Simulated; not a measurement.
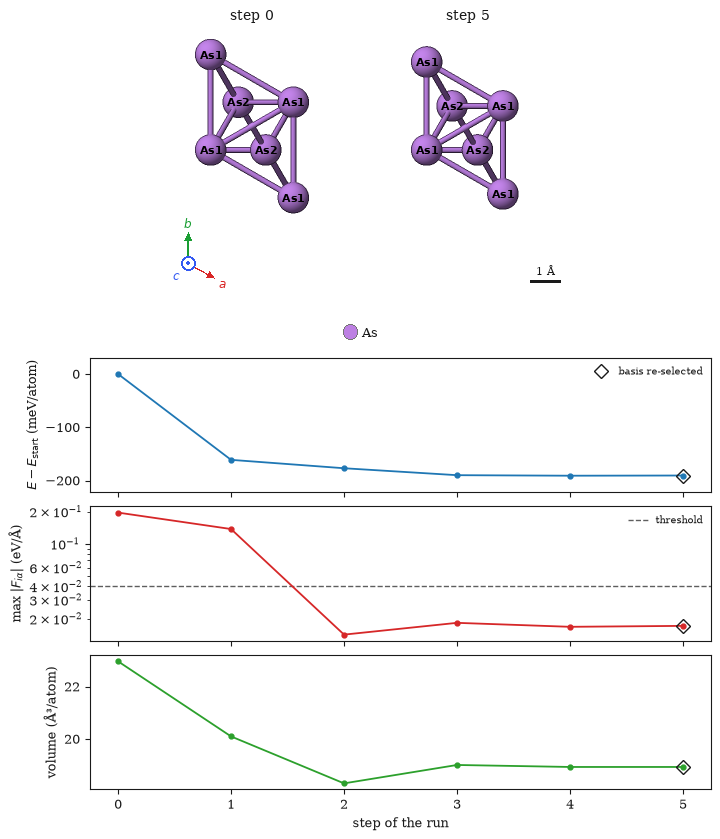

First and last geometry of a relaxation of crystalline As (built on the samarium (9R)_166 type) (coarse preliminary run), with the history of the run. The picture is a ball-and-stick view of the conventional cell (3 times the calculation's cell), seen along the c axis. Lengths and directions refer to the drawn axes.

Case: samarium (9R) type (R-3m, No. 166).

Computed with DFT r2SCAN, scalar-relativistic, plane waves, PAW.

Input file:
```yaml
crystal:
  lattice:
    - [1.6024495116, 0.9251746569, 7.7445379398]
    - [-1.6024495116, 0.9251746569, 7.7445379398]
    - [0.0, -1.8503493138, 7.7445379398]
  atoms:
    - { symbol: As, position: [0.0, 0.0, 0.0] }
    - { symbol: As, position: [0.22222, 0.22222, 0.22222] }
    - { symbol: As, position: [0.77778, 0.77778, 0.77778] }
basis:
  ecutwfc: 500
kpoints:
  mp_grid: { grid: [6, 6, 6] }
hamiltonian:
  xc: r2scan
scf:
  occupations: { method: gaussian, width: 0.1 }
  lower_state_search: "off"
output:
  forces: true
  stress: true
  eigenvalues: true
relax:
  adjacent_minimum: "off"
  f_tol: 0.04
  max_steps: 70
  cell: { stress_tol: 0.4 }
```

Read the history and describe the run.

Answer. It converged. The largest moves relative to the cell, 0.057 Å, are those of As2 and As3. As2 goes along −c. The volume changes by −17.6 %, with a = b 3.205 → 2.956 Å (−7.8 %), c 23.234 → 22.522 Å (−3.1 %). Some distances before and after: As1–As1 3.205 → 2.956 Å, As2–As3 3.176 → 2.935 Å, As1–As2 3.176 → 3.076 Å. The space group stays R-3m (No. 166). Over 4 accepted moves (5 points after the start) the energy falls by 191 meV per atom. The largest force component goes from 0.2 to 0.017 eV/Å. Pressure: −11.05 GPa at the start and −0.10 GPa at the end. The SCF was repeated once at an unchanged geometry on a basis and grid sized afresh for the cell, which shifted the energy by 0.4 meV per atom at most. The run took about 40 core-seconds on a shared host.
